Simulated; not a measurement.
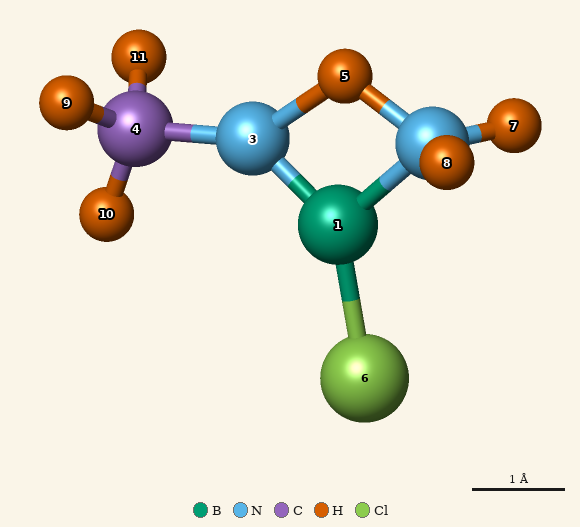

Starting structure of CH6BClN2. Style: ball-and-stick. Shown at a tilt.

The reaction that was planned forms N2–H5 and breaks B1–N2, N3–H5 (atoms numbered from 1 in input order).

Level of theory: RKS PBE0-D4/def2-SVP.

Input file:
```yaml
crystal:
  periodic: [false, false, false]
  atoms:
    - {symbol: B, position_ang: [0.872400, 0.277700, 0.094900]}
    - {symbol: N, position_ang: [0.548900, 1.646600, -0.609000]}
    - {symbol: N, position_ang: [-0.354400, -0.263200, 0.029300]}
    - {symbol: C, position_ang: [-1.005700, -1.480600, 0.417700]}
    - {symbol: H, position_ang: [-0.509500, 1.001200, -0.583900]}
    - {symbol: Cl, position_ang: [2.463700, -0.105800, 0.672000]}
    - {symbol: H, position_ang: [0.968600, 1.829400, -1.514300]}
    - {symbol: H, position_ang: [0.598200, 2.493900, -0.053300]}
    - {symbol: H, position_ang: [-1.802100, -1.255600, 1.134300]}
    - {symbol: H, position_ang: [-0.317600, -2.199800, 0.874700]}
    - {symbol: H, position_ang: [-1.462500, -1.943900, -0.462500]}
basis:
  gaussian: {orbitals: def2-SVP}
hamiltonian: {xc: pbe0, dispersion: d4}
relax: {f_tol: 0.04, max_steps: 150, escape_saddle: false, constraints: [{distance: [1, 4]}, {distance: [0, 1]}, {distance: [2, 4]}]}
```

Command:
```bash
dft run in.yaml --threads 4 --pin off --events-out ev --progress --plain --max-ram 9574MiB
```

Where does the constrained relaxation end?

Answer. The largest move after the best rigid fit is that of Cl6, 0.13 Å. Largest moves by element: Cl 0.13 Å, H 0.10 Å, N 0.09 Å, B 0.07 Å, C 0.02 Å. Some distances before and after: B1–Cl6 1.736 → 1.773 Å, C4–H10 1.095 → 1.106 Å, C4–H11 1.095 → 1.105 Å, C4–H9 1.095 → 1.105 Å. Bond angles that change, for instance: B1–N3–C4 138.1° → 133.4°, N3–B1–Cl6 139.9° → 136.5°, B1–N2–H5 73.4° → 71.0°. The energy falls by 0.075 eV in 4 geometry steps. The largest force component left free by the constraints goes from 0.98 to 0.033 eV/Å. The run took 24 s on 4 threads of Intel Xeon @ 2.50GHz, on a shared host.

History of the run:

```tsv
step	E − E(0), eV	largest force component, eV/Å
0	0.0000	0.9793
1	-0.0575	0.4208
2	-0.0727	0.0542
3	-0.0745	0.0624
4	-0.0753	0.0334
```

Final geometry:

```xyz
11

B     0.8097    0.2965    0.0662
N     0.5531    1.6865   -0.6238
N    -0.4310   -0.2324   -0.0026
C    -0.9900   -1.4727    0.4192
H    -0.5089    1.0470   -0.5991
Cl    2.3912   -0.2102    0.6859
H     1.0132    1.8506   -1.5186
H     0.6460    2.5169   -0.0397
H    -1.8011   -1.3204    1.1540
H    -0.2427   -2.1404    0.8863
H    -1.4395   -2.0214   -0.4279
```

The end point in the same view:

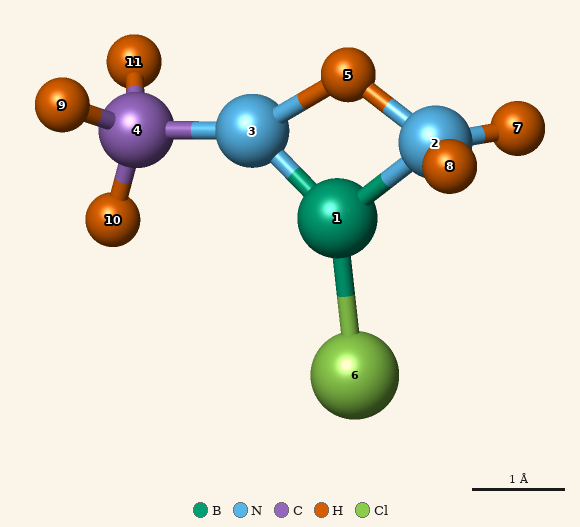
